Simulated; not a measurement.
Ge: geometry relaxation

System: Ge (Fd-3m, 2 atoms in the cell).
Method: DFT, PBEsol, PAW with the program's default frozen-core files, scalar-relativistic, no spin polarisation.

The structure was built on a prototype by a generator; it need not be a known phase. It belongs to a series of runs on one base structure; here: bulk cell relaxed. Figures and captions count atoms from 1; the log counts them from 0 in places.

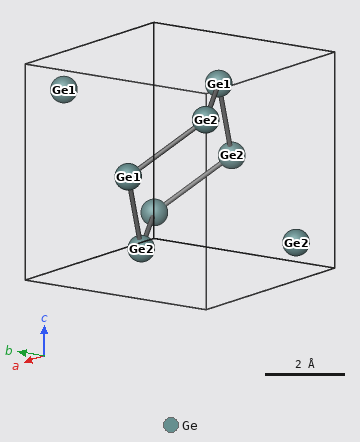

*The input geometry (ball-and-stick view of the cell 4 times as large as that of the calculation, set on its symmetry axes, seen at an oblique angle; atoms are numbered from 1 in the order of the input).*

Near neighbours in the crystal (not all of them lie inside the picture): Ge has 4 Ge at 2.45 Å.

Key numbers:

```json
{"quantity": "outcome", "value": "converged"}
{"quantity": "space group (tolerance 0.01 Å)", "value": "Fd-3m (227)"}
{"quantity": "electrons treated", "value": "28"}
{"quantity": "free energy", "value": "−8506.9907 eV"}
{"quantity": "Fermi energy", "value": "8.329 eV"}
{"quantity": "pressure", "value": "0.00 GPa"}
{"quantity": "final volume", "value": "45.71 Å³"}
{"quantity": "largest force (length of the vector) at the end", "value": "under 0.001 eV/Å"}
{"quantity": "final cell", "value": "a = 4.013 Å, b = 4.013 Å, c = 4.013 Å, α = 60.00°, β = 60.00°, γ = 60.00°"}
{"quantity": "hardware", "value": "2 threads of Arm Neoverse V1, 112 GiB of memory available, shared host"}
{"quantity": "wall time", "value": "4.6 s (CPU time 8.6 s)"}
{"quantity": "peak memory", "value": "0.34 GiB"}
```

Input file:
```yaml
crystal:
  lattice:
    - [0.0, 2.8285347457, 2.8285347457]
    - [2.8285347457, 0.0, 2.8285347457]
    - [2.8285347457, 2.8285347457, 0.0]
  atoms:
    - { symbol: Ge, position: [-0.125, -0.125, -0.125] }
    - { symbol: Ge, position: [0.125, 0.125, 0.125] }
kpoints:
  mp_grid: { grid: [10, 10, 10] }
scf:
  occupations: { method: fermi_dirac, width: 0.02 }
hamiltonian:
  xc: pbesol
  pseudopotentials: { kind: paw }
output:
  forces: true
  stress: true
  write_density: true
  write_potential: true
  elf: true
  volumetric_format: npy
relax:
  f_tol: 0.005
  max_steps: 40
  cell: {}
```

Command:
```bash
dft run input.yaml --threads 2 --pin off --max-ram 4096MiB --backend cpu --events-out ev --progress --plain --runs-dir out
```

Log:
```
Engine: dft, aarch64-unknown-linux-gnu
Pseudopotentials: kind: paw
Pseudopotential: Ge, paw, valence charge 14, recommended cutoff 420 eV (normal), Ge.paw
Functional definition: PBEsol
  exchange = pbesol_x
  correlation = pbesol_c
Crystal: 2 atoms, lattice volume = 45.260 Å³
Basis set: ecut = 420 eV, 893 PW (Γ), exchange–correlation on 54×54×54 points (8 copies of the dense FFT grid, shifted against one another)
Bands: 18, of which v1, the nominal top of the filled ones, is band 14 counted from 1 (13 counted from 0)
Symmetry: 48 space group operations
Space group: Fd-3m (ITA 227), of the structure as read, at distance tolerance 3.6e-5 Å
k-points: 47 of 1000
Non-local potential: Ge, projectors of the file, l = 0: 2, l = 1: 2, l = 2: 3, l = 3: 1
PAW form: soft (Blöchl's): semilocal exchange-correlation on the pseudo side does not see the compensation charge
PAW frozen core: Ge, regenerated for the run's functional, and the local potential with it (the file was generated under x = pbe(κ = 0.804, μ = 0.2195149727645171), c = pbe(β = 0.06672455060314922))
PAW one-centre angular grid: Ge, 590 points (default); XC on 64 Gauss nodes
Initial density: superposition of atomic densities (neutral atoms: chi_scale 0, normalization atom), corrected by the library's trained network
Initial wavefunctions: pseudopotential atomic-orbital guess
Functional: x = pbesol(κ = 0.804, μ = 0.12345679012345678), c = pbesol(β = 0.046)
SCF iter   1: F=—  HF=-8506.990867 eV  |F-HF|=—  |Δ(HF+E_count)|=         —  Δρ=2.58e-3  dr2=3.55e-3  ethr=1.77e-3  ⟨swp⟩=6.0  Hψ=3934  notcnv=0
preconditioner: auto → none  [insulator: Δε(μ)=0.114 eV  Ē_g=23.359 eV  σ=0.020 eV  W_gap=0.72  n_scr=14 (ndim 8)  ℏωp=29.2 eV  f_vac=0.075  D(μ)=0.08/eV (n_scr^D=0)  ε∞_Penn≈2.6]
SCF iter   2: F=—  HF=-8506.989611 eV  |F-HF|=—  |Δ(HF+E_count)|=   1.26e-3  Δρ=1.17e-3  dr2=4.69e-4  ethr=1.27e-5  ⟨swp⟩=2.0  Hψ=1597  notcnv=0
SCF iter   3: F=—  HF=-8506.989738 eV  |F-HF|=—  |Δ(HF+E_count)|=   1.26e-4  Δρ=2.47e-4  dr2=2.23e-5  ethr=1.67e-6  ⟨swp⟩=2.0  Hψ=1538  notcnv=0
SCF iter   4: F=—  HF=-8506.989736 eV  |F-HF|=—  |Δ(HF+E_count)|=   2.04e-6  Δρ=1.52e-4  dr2=5.63e-6  ethr=7.97e-8  ⟨swp⟩=2.0  Hψ=1507  notcnv=0
iter 5 did not close the SCF: its close was put off for the readings that it lacked (scf_convergence_deferred on its scf_iter line)
SCF iter   5: F=-8506.989731 eV  HF=-8506.989731 eV  |F-HF|=6.15e-8  |Δ(HF+E_count)|=   4.26e-6  Δρ=1.35e-5  dr2=4.31e-8  ethr=2.01e-8  ⟨swp⟩=2.0  Hψ=1505  notcnv=0
SCF iter   6: F=-8506.989731 eV  HF=-8506.989731 eV  |F-HF|=1.13e-10  |Δ(HF+E_count)|=   2.95e-9  Δρ=9.48e-7  dr2=1.83e-10  ethr=1.54e-10  ⟨swp⟩=5.0  Hψ=4773  notcnv=0
SCF 1 converged in 6 iterations: F = -8506.989731 eV  dr2 = 1.83e-10
  greatest PAW one-centre occupation: 0.998 electrons in one spin orbital (limit 2), on the Ge atom at site 1 (counted from 0), in its partial waves of l = 2
relax step   1: F+E_penalty+E_count = -8506.98973130 eV  Δ(F+E_penalty+E_count) = +0.000e0 eV  max|allowed force component| = 1.041e-17 eV/Å  Δτ_max = 0.0000 Å  P = +0.673 GPa  Ω = 45.260 Å³  (6 SCF iters, dr2 threshold 1.00e-7 eV, accepted)
Crystal: 2 atoms, lattice volume = 45.620 Å³
Initial density: handed on by an earlier stage of this run
Initial wavefunctions: those handed on with the density
iter 1 solved again at ethr=3.26e-7 eV; its pass at ethr=3.10e-3 eV (dr2=9.12e-5 eV) is discarded
SCF iter   1: F=—  HF=-8506.990581 eV  |F-HF|=—  |Δ(HF+E_count)|=         —  Δρ=3.57e-4  dr2=6.82e-5  ethr=3.26e-7  ⟨swp⟩=2.0  Hψ=4654  notcnv=0
preconditioner: auto → none  [insulator: Δε(μ)=0.093 eV  Ē_g=23.374 eV  σ=0.020 eV  W_gap=0.63  n_scr=14 (ndim 8)  ℏωp=29.1 eV  f_vac=0.061  D(μ)=0.08/eV (n_scr^D=0)  ε∞_Penn≈2.5]
SCF iter   2: F=—  HF=-8506.990579 eV  |F-HF|=—  |Δ(HF+E_count)|=   1.14e-6  Δρ=1.63e-4  dr2=1.24e-5  ethr=2.44e-7  ⟨swp⟩=1.0  Hψ=846  notcnv=0
SCF iter   3: F=-8506.990581 eV  HF=-8506.990581 eV  |F-HF|=1.66e-7  |Δ(HF+E_count)|=   1.78e-6  Δρ=3.03e-5  dr2=1.35e-7  ethr=7.14e-10  ⟨swp⟩=6.0  Hψ=5344  notcnv=0
SCF 2 converged in 3 iterations: F = -8506.990581 eV  dr2 = 1.35e-7
relax step   2: F+E_penalty+E_count = -8506.99058105 eV  Δ(F+E_penalty+E_count) = -8.497e-4 eV  max|allowed force component| = 9.252e-17 eV/Å  Δτ_max = 0.0000 Å  P = +0.129 GPa  Ω = 45.620 Å³  energy of the carried Pulay correction = -5.214e-5 eV  (3 SCF iters, dr2 threshold 2.00e-7 eV, accepted)
Crystal: 2 atoms, lattice volume = 45.706 Å³
iter 1 solved again at ethr=1.67e-8 eV; its pass at ethr=3.10e-3 eV (dr2=4.67e-6 eV) is discarded
SCF iter   1: F=—  HF=-8506.990601 eV  |F-HF|=—  |Δ(HF+E_count)|=         —  Δρ=9.57e-5  dr2=4.21e-6  ethr=1.67e-8  ⟨swp⟩=2.0  Hψ=4649  notcnv=0
preconditioner: auto → none  [insulator: Δε(μ)=0.088 eV  Ē_g=23.366 eV  σ=0.020 eV  W_gap=0.62  n_scr=14 (ndim 8)  ℏωp=29.1 eV  f_vac=0.059  D(μ)=0.08/eV (n_scr^D=0)  ε∞_Penn≈2.5]
SCF iter   2: F=—  HF=-8506.990604 eV  |F-HF|=—  |Δ(HF+E_count)|=   2.76e-6  Δρ=4.28e-5  dr2=7.48e-7  ethr=1.50e-8  ⟨swp⟩=2.0  Hψ=1505  notcnv=0
SCF iter   3: F=—  HF=-8506.990604 eV  |F-HF|=—  |Δ(HF+E_count)|=   2.69e-7  Δρ=1.34e-5  dr2=3.99e-8  ethr=1.48e-10  ⟨swp⟩=5.6  Hψ=5236  notcnv=0
SCF iter   4: F=-8506.990604 eV  HF=-8506.990604 eV  |F-HF|=1.32e-9  |Δ(HF+E_count)|=   1.67e-8  Δρ=2.59e-6  dr2=1.44e-9  ethr=1.43e-10  ⟨swp⟩=7.1  Hψ=4813  notcnv=0
SCF 3 converged in 4 iterations: F = -8506.990604 eV  dr2 = 1.44e-9
relax step   3: F+E_penalty+E_count = -8506.99060378 eV  Δ(F+E_penalty+E_count) = -2.274e-5 eV  max|allowed force component| = 6.014e-17 eV/Å  Δτ_max = 0.0000 Å  P = +0.001 GPa  Ω = 45.706 Å³  energy of the carried Pulay correction = -6.451e-5 eV  (4 SCF iters, dr2 threshold 4.13e-8 eV, accepted)
Initial wavefunctions: pseudopotential atomic-orbital guess (no wavefunctions were taken with the density)
iter 1 solved again at ethr=2.69e-7 eV; its pass at ethr=3.10e-3 eV (dr2=7.53e-5 eV) is discarded
SCF iter   1: F=—  HF=-8506.990661 eV  |F-HF|=—  |Δ(HF+E_count)|=         —  Δρ=5.25e-6  dr2=2.74e-9  ethr=2.69e-7  ⟨swp⟩=3.0  Hψ=5960  notcnv=0
eigensolver tolerance schedule: the retry pair's looser diagonalisation over-reported the residual by 27496.69 of it (diagonalisation noise at an unbounded share of the residual, at the tolerance the schedule requests for it); recorded, not acted on — ethr = c·dr2/N_el stays at c = 1.0e-1
preconditioner: auto → none  [insulator: Δε(μ)=0.088 eV  Ē_g=23.367 eV  σ=0.020 eV  W_gap=0.62  n_scr=14 (ndim 8)  ℏωp=29.1 eV  f_vac=0.059  D(μ)=0.08/eV (n_scr^D=0)  ε∞_Penn≈2.5]
SCF iter   2: F=—  HF=-8506.990664 eV  |F-HF|=—  |Δ(HF+E_count)|=   3.62e-6  Δρ=4.02e-6  dr2=3.75e-9  ethr=9.78e-12  ⟨swp⟩=3.0  Hψ=1979  notcnv=0
SCF iter   3: F=—  HF=-8506.990664 eV  |F-HF|=—  |Δ(HF+E_count)|=  6.89e-10  Δρ=1.35e-6  dr2=2.93e-10  ethr=9.78e-12  ⟨swp⟩=2.0  Hψ=1505  notcnv=0
SCF iter   4: F=-8506.990664 eV  HF=-8506.990664 eV  |F-HF|=3.64e-12  |Δ(HF+E_count)|=  3.82e-10  Δρ=1.19e-7  dr2=8.33e-12  ethr=1.00e-12  ⟨swp⟩=3.9  Hψ=3550  notcnv=0
SCF 4 converged in 4 iterations: F = -8506.990664 eV  dr2 = 8.33e-12
relax step   4: F+E_penalty+E_count = -8506.99066417 eV  Δ(F+E_penalty+E_count) = -6.039e-5 eV  max|allowed force component| = 4.626e-17 eV/Å  Δτ_max = 0.0000 Å  P = +0.002 GPa  Ω = 45.706 Å³  stress off target by 1.55e-3 GPa  SCF on the basis re-selected at this cell (its energy is not comparable with the rows above)  (4 SCF iters)
```

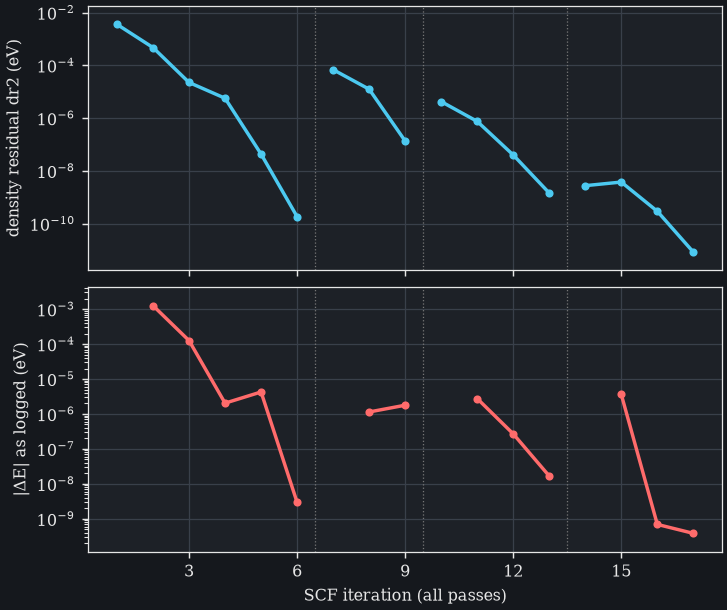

*Convergence of the self-consistent field: density residual dr2 and size of the energy change against the SCF iteration. The dotted lines part the SCF passes of the relaxation: geometry steps, rejected trials and re-solves on a re-selected basis.*

The passes take 6, 3, 4 and 4 iterations.

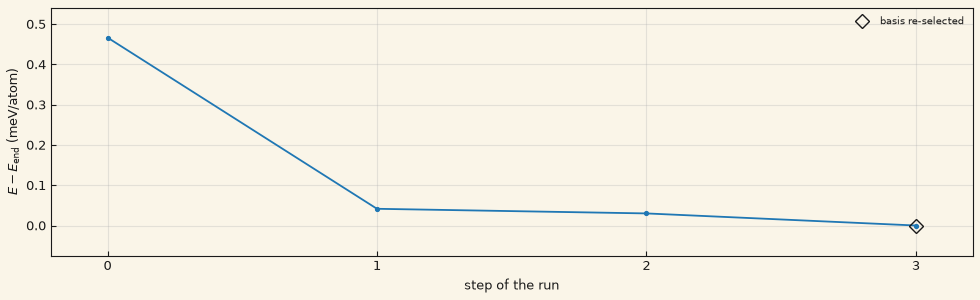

*Progress of the relaxation, step by step (the first geometry is step 0 here and step 1 in the log).*

The atoms keep their places relative to the cell (all moves are under 0.005 Å). Cell: a = b = c 5.657 → 5.676 Å (+0.3 %). Volume +1.0 %. Distances before and after: Ge1–Ge2 2.450 → 2.458 Å. The space group stays Fd-3m (No. 227). Over 2 geometry steps the energy falls by 0.4 meV per atom. All forces vanish by symmetry, so only the cell relaxes. Pressure: 0.67 GPa at the start and 0.00 GPa at the end. A last SCF at the same geometry on a re-selected plane-wave basis shifts the energy by next to nothing (0.0 meV per atom). (Atoms are counted from 1 in the order of the input.)

```
basis re-selected at this cell: Δ(F+E_penalty+E_count) = -6.039e-5 eV, ΔP = +0.000 GPa vs the last step (what re-selecting the basis moved, of the pressure what is left beyond the Pulay correction that the steps carried, after the strain that the cell walked since its last selection, with what the two solves' SCF thresholds leave and, on support functions, any second-order correction that the steps lacked; it is no measure of the basis error at this ecutwfc). This SCF's stress stands 1.55e-3 GPa from its target on what of the cell is left free (relax.cell.stress_tol is 5.00e-2 GPa) and its largest allowed force component is 4.63e-17 eV/Å (relax.f_tol is 5.00e-3 eV/Å): within both
SCF converged after 4 iterations
Free energy (F): -8506.990664 eV
Harris-Foulkes:  -8506.990664 eV  (|F-HF|=3.64e-12)
Internal energy: -8506.990567 eV  (E = F + TS)
E sigma→0 (E₀):  -8506.990616 eV
Entropy (-TS):   -0.000097 eV (-0.049 meV/atom)
Fermi energy:    8.328942 eV
--- Per-component energies (eV) ---
  E_band       = -305.459216
  E_kinetic    = 222.997874
  E_local      = -4957.786833  (includes V_loc(G=0)·N_el)
  E_nonlocal   = 840.263779
  E_hartree    = 2172.525099
  E_xc         = -149.890557
  E_vxc        = -129.403352  (∫ρ·V_xc dr)
  E_paw        = -3958.223397  (= ΣΔE_a)
  E_vpaw       = -626.581892  (= ΣTr[D̂ρ^β])
  E_aug_tail   = 0.000812  (compensation charges beyond the density's cutoff)
  E_ewald      = -2678.713217
  E_core_change = 1.835872  (= ΣΔE_core)
  E_smearing   = -0.000097  (= −TS)
  E_closure    = -0.000000  (closes the sum)
  Σ components = -8506.990664   (vs F -8506.990664, Δ=0.00e0)
--- Forces (eV/Å), atoms counted from 1 ---
  atom   1  Ge    -0.00000000    -0.00000000    -0.00000000
  atom   2  Ge    -0.00000000    -0.00000000    -0.00000000
  max |Σ_I F_I| component: 1.48e-16 eV/Å
--- Stress (GPa, compression-positive) ---
        0.001552      -0.000000      -0.000000
       -0.000000       0.001552      -0.000000
       -0.000000      -0.000000       0.001552
  P = ⅓ Tr σ = 0.0016 GPa (0.016 kbar)
--- Band table (eV; the first three rows and the last of 47) ---
  k-point 0: bands = ["-16.4800", "-16.4800", "-16.4800", "-16.4445", "-16.4445", "-16.2379", "-16.2379", "-16.2379", "-16.2256", "-16.2256", "-4.4059", "8.2150", "8.3176", "8.3176", "8.3176", "10.8395", "10.8395", "10.8395"]
  k-point 1: bands = ["-16.4856", "-16.4856", "-16.4784", "-16.4368", "-16.4368", "-16.2468", "-16.2468", "-16.2398", "-16.2179", "-16.2179", "-4.2847", "6.4163", "8.0887", "8.0887", "9.2562", "11.1454", "11.1454", "11.3980"]
  k-point 2: bands = ["-16.4943", "-16.4943", "-16.4741", "-16.4229", "-16.4229", "-16.2587", "-16.2587", "-16.2448", "-16.2087", "-16.2087", "-3.9278", "4.4971", "7.6506", "7.6506", "9.0799", "11.7035", "11.7035", "12.9495"]
  k-point 46: bands = ["-16.5256", "-16.5256", "-16.3928", "-16.3928", "-16.3380", "-16.3380", "-16.3055", "-16.3055", "-16.1739", "-16.1739", "-0.4606", "-0.4606", "4.4900", "4.4900", "11.6168", "11.6168", "13.9704", "13.9704"]
--- Relaxed structure (3 steps of the walk, 3 accepted, 1 SCFs on fresh bases) ---
  F+E_penalty+E_count = -8506.99066417 eV   max|allowed force component| = 4.626e-17 eV/Å   (the final SCF, on the basis selected at the relaxed cell)
  cell:  # Å, volume = 45.7064 Å³
    - [-6.050754289063516e-34, 2.837803688255499, 2.837803688255499]
    - [2.837803688255499, -2.821562263215933e-33, 2.837803688255499]
    - [2.837803688255499, 2.837803688255499, 1.5286116098686778e-34]
  atoms:
    - { symbol: Ge, position: [-0.125, -0.125, -0.125] }
    - { symbol: Ge, position: [0.125, 0.125, 0.125] }
```

File rho_z.tsv:
```
# z_ang	rho[e/angstrom^3]
# format = dft-planar-average/11
# lattice	-0.000000000	2.837803688	2.837803688
# lattice	2.837803688	-0.000000000	2.837803688
# lattice	2.837803688	2.837803688	0.000000000
# sites	2
# site	32	-0.709450922	-0.709450922	-0.709450922
# site	32	0.709450922	0.709450922	0.709450922
0.000000	7.942092e-1
0.148639	9.203990e-1
0.297279	1.219547e0
0.445918	1.449348e0
0.594557	1.370461e0
0.743196	1.016545e0
0.891836	6.317377e-1
1.040475	3.754988e-1
1.189114	2.422126e-1
1.337753	1.760414e-1
1.486393	1.404055e-1
1.635032	1.198521e-1
1.783671	1.083634e-1
1.932311	1.026592e-1
2.080950	1.026592e-1
2.229589	1.083634e-1
2.378228	1.198521e-1
2.526868	1.404055e-1
2.675507	1.760414e-1
2.824146	2.422126e-1
2.972786	3.754988e-1
3.121425	6.317377e-1
3.270064	1.016545e0
3.418703	1.370461e0
3.567343	1.449348e0
3.715982	1.219547e0
3.864621	9.203990e-1
```

File v_z.tsv:
```
# z_ang	v_es[eV]	v_tot[eV]
# format = dft-planar-average/11
# xc	pbesol
# density_cutoff_ev	1680
# datasets	Ge=:simpson_from_first_knot:soft:shift=-1170623
# lattice	-0.000000000	2.837803688	2.837803688
# lattice	2.837803688	-0.000000000	2.837803688
# lattice	2.837803688	2.837803688	0.000000000
# sites	2
# site	32	-0.709450922	-0.709450922	-0.709450922
# site	32	0.709450922	0.709450922	0.709450922
0.000000	-1.408107e0	-1.320381e1
0.148639	-1.247142e0	-1.297564e1
0.297279	-7.425089e-1	-1.229208e1
0.445918	9.053430e-2	-1.119357e1
0.594557	1.113566e0	-9.811048e0
0.743196	2.175712e0	-8.295406e0
0.891836	3.287413e0	-6.653316e0
1.040475	4.492455e0	-4.855886e0
1.189114	5.774714e0	-2.969769e0
1.337753	7.106476e0	-1.101626e0
1.486393	8.380132e0	6.009101e-1
1.635032	9.390233e0	1.925547e0
1.783671	1.000427e1	2.738177e0
1.932311	1.028118e1	3.108280e0
2.080950	1.028118e1	3.108280e0
2.229589	1.000427e1	2.738177e0
2.378228	9.390233e0	1.925547e0
2.526868	8.380132e0	6.009101e-1
2.675507	7.106476e0	-1.101626e0
2.824146	5.774714e0	-2.969769e0
2.972786	4.492455e0	-4.855886e0
3.121425	3.287413e0	-6.653316e0
3.270064	2.175712e0	-8.295406e0
3.418703	1.113566e0	-9.811048e0
3.567343	9.053430e-2	-1.119357e1
3.715982	-7.425089e-1	-1.229208e1
3.864621	-1.247142e0	-1.297564e1
```

Trajectory as extended XYZ (Å, eV, eV/Å), 4 frames, from step=1 to step=4:
```
2
Lattice="0.0000 2.8285 2.8285 2.8285 0.0000 2.8285 2.8285 2.8285 0.0000" Properties=species:S:1:pos:R:3:forces:R:3 step=1 energy=-8506.98973 pressure_GPa=0.67
Ge   -0.7071   -0.7071   -0.7071    0.0000   0.0000   0.0000
Ge    0.7071    0.7071    0.7071    0.0000   0.0000   0.0000
2
Lattice="0.0000 2.8360 2.8360 2.8360 0.0000 2.8360 2.8360 2.8360 0.0000" Properties=species:S:1:pos:R:3:forces:R:3 step=2 energy=-8506.99058 pressure_GPa=0.13
Ge   -0.7090   -0.7090   -0.7090    0.0000   0.0000   0.0000
Ge    0.7090    0.7090    0.7090    0.0000   0.0000   0.0000
2
Lattice="0.0000 2.8378 2.8378 2.8378 0.0000 2.8378 2.8378 2.8378 0.0000" Properties=species:S:1:pos:R:3:forces:R:3 step=3 energy=-8506.99060 pressure_GPa=0.00
Ge   -0.7095   -0.7095   -0.7095    0.0000   0.0000   0.0000
Ge    0.7095    0.7095    0.7095    0.0000   0.0000   0.0000
2
Lattice="0.0000 2.8378 2.8378 2.8378 0.0000 2.8378 2.8378 2.8378 0.0000" Properties=species:S:1:pos:R:3:forces:R:3 step=4 energy=-8506.99066 pressure_GPa=0.00
Ge   -0.7095   -0.7095   -0.7095    0.0000   0.0000   0.0000
Ge    0.7095    0.7095    0.7095    0.0000   0.0000   0.0000
```

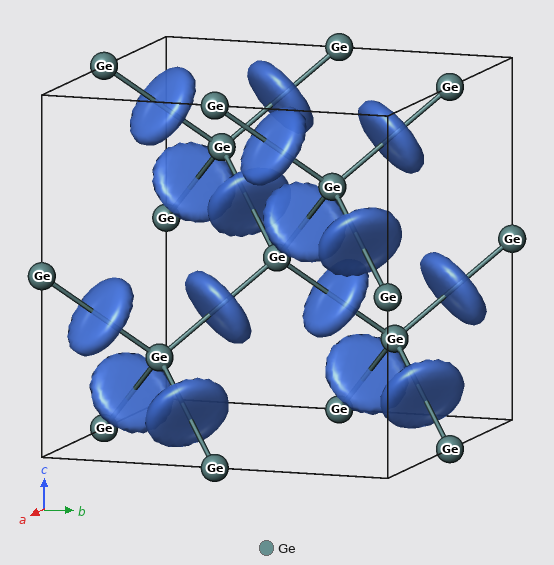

*Isosurface of the electron localisation function at 0.65 (blue), seen slightly off an axis. Core shells and regions of very low density are left out. Sticks mark near contacts. The outline is the cell set on symmetry axes.*

Values along the shortest contacts: Ge–Ge (2.46 Å): the ELF peaks at about 0.75 between the atoms (a covalent bond). The fields are those of the smooth PAW valence density.

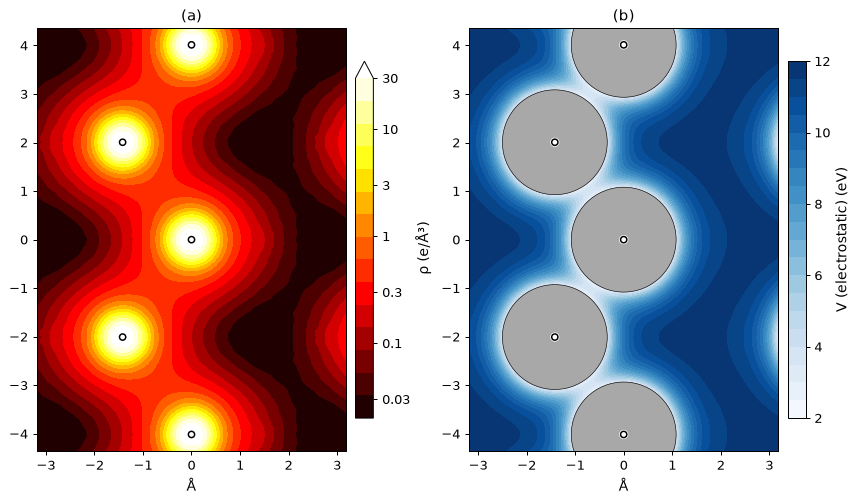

*(a) valence electron density; (b) electrostatic potential energy of an electron on the (110) plane of the conventional cell. Circles mark the nuclei in the plane (Ge). Grey discs, where drawn, cover atomic cores.*

Ge–Ge (2.46 Å): the density is about 0.5 e/Å³ at the midpoint. Away from the nuclei the density in this plane falls to 0.02 e/Å³ at its lowest. Outside the cores the potential energy rises away from the atoms and is highest about 2.5 Å from the nearest atoms; outside the discs it spans about 10 eV, and its zero is arbitrary.
